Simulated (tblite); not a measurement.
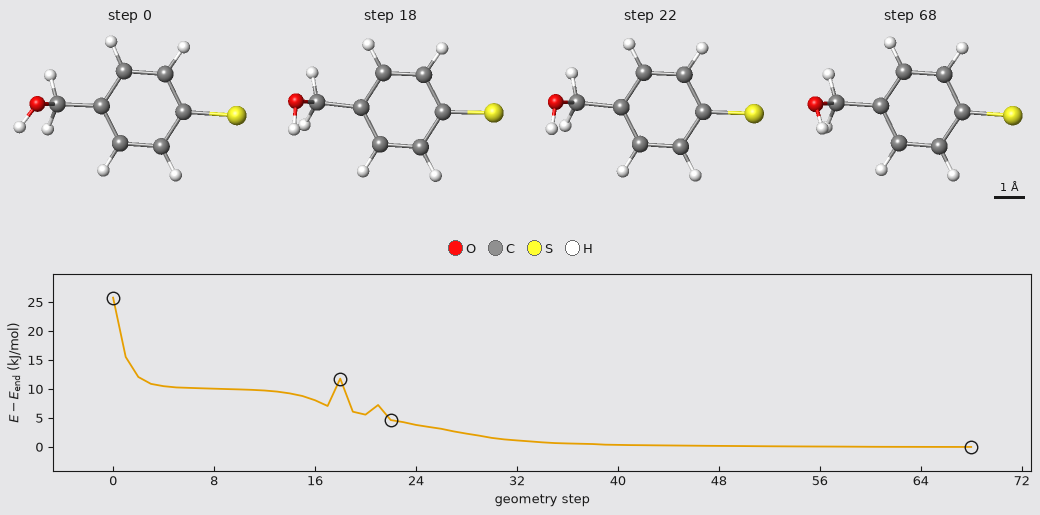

Frames of a relaxation of C$_{7}$H$_{7}$OS (multiplicity 2), marked on the history of the run. A ball-and-stick model, seen face on.

These are results of GFN2-xTB geometry optimisation, gas phase in tblite, not measurements. 

> Describe the path.

An H atom moves most after the best rigid fit: 0.83 Å. By element the largest moves are H 0.83 Å, S 0.17 Å, O 0.12 Å, C 0.11 Å. Some distances before and after: C–S 1.805 → 1.719 Å, C–H 1.104 → 1.079 Å, C–H 1.113 → 1.092 Å, C–C 1.397 → 1.377 Å. Bond angles that change, for instance: C–C–H 122.8° → 119.4°, C–C–H 108.0° → 110.7°. Among other motions, torsion angles change about C–O by about 60°. After 68 geometry steps the energy has fallen by 25.8 kJ/mol. Cost: 0.41 s on 1 thread of Arm Neoverse V2 (shared host). From step 0 to 18: an H atom moves most (0.54 Å), energy −14.0 kJ/mol. From step 18 to 22: an H atom moves most (0.09 Å), energy −7.16 kJ/mol. From step 22 to 68: an H atom moves most (0.38 Å), energy −4.65 kJ/mol.

| step | E − E(0), kJ/mol |
| --- | --- |
| 0 | 0.00 |
| 1 | -10.25 |
| 2 | -13.71 |
| 3 | -14.90 |
| 4 | -15.30 |
| 5 | -15.51 |
| 6 | -15.59 |
| 7 | -15.66 |
| 8 | -15.73 |
| 9 | -15.79 |
| 10 | -15.85 |
| 13 | -16.23 |
| 16 | -17.72 |
| 19 | -19.70 |
| 22 | -21.15 |
| 25 | -22.33 |
| 28 | -23.49 |
| 31 | -24.49 |
| 34 | -25.00 |
| 37 | -25.24 |
| 41 | -25.47 |
| 44 | -25.53 |
| 47 | -25.59 |
| 50 | -25.64 |
| 53 | -25.69 |
| 56 | -25.72 |
| 59 | -25.75 |
| 62 | -25.78 |
| 65 | -25.79 |
| 68 | -25.79 |
